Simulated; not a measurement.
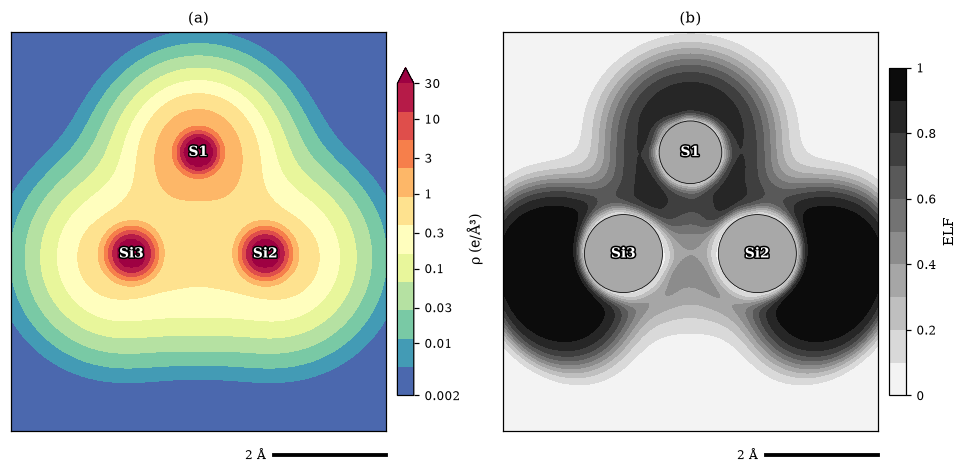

Figure. H₂SSi₂. (a) electron density; (b) ELF on the plane of atoms S1, Si2 and Si3. Grey discs cover the atomic cores in the ELF map.

Geometry: PBE0-D3(BJ)/pcseg-1.

Theory: isolated molecule in a Gaussian basis; Kohn-Sham density functional theory, functional PBE0.

| atom | x (Å) | y (Å) | z (Å) |
| --- | --- | --- | --- |
| S | -1.0533 | -0.6103 | -0.3175 |
| Si | 0.9946 | 0.1301 | -0.3468 |
| Si | -0.6690 | 0.9001 | 1.2040 |
| H | 0.9106 | 0.2426 | 1.3664 |
| H | 0.3741 | 1.6755 | 0.0794 |

> What does the map show?

Atoms in the plane: S and Si.
Si–S (2.18 Å): ρ is about 0.74 e/Å³ halfway, with its minimum of 0.62 e/Å³ about 0.8 Å from Si; the ELF peaks at about 0.85 between the atoms; a covalent bond.
Si–Si (2.40 Å): ρ at the midpoint is about 0.41 e/Å³; the ELF is about 0.40 at the midpoint.
The ELF also peaks beside S1, away from the bonds: lone-pair regions.

Cost: the run behind this (5 atoms in its input) needed 4.5 s on one thread of Intel Xeon at 2.6 GHz (Ice Lake). The host was shared, so the time is rough. The program was a development build.
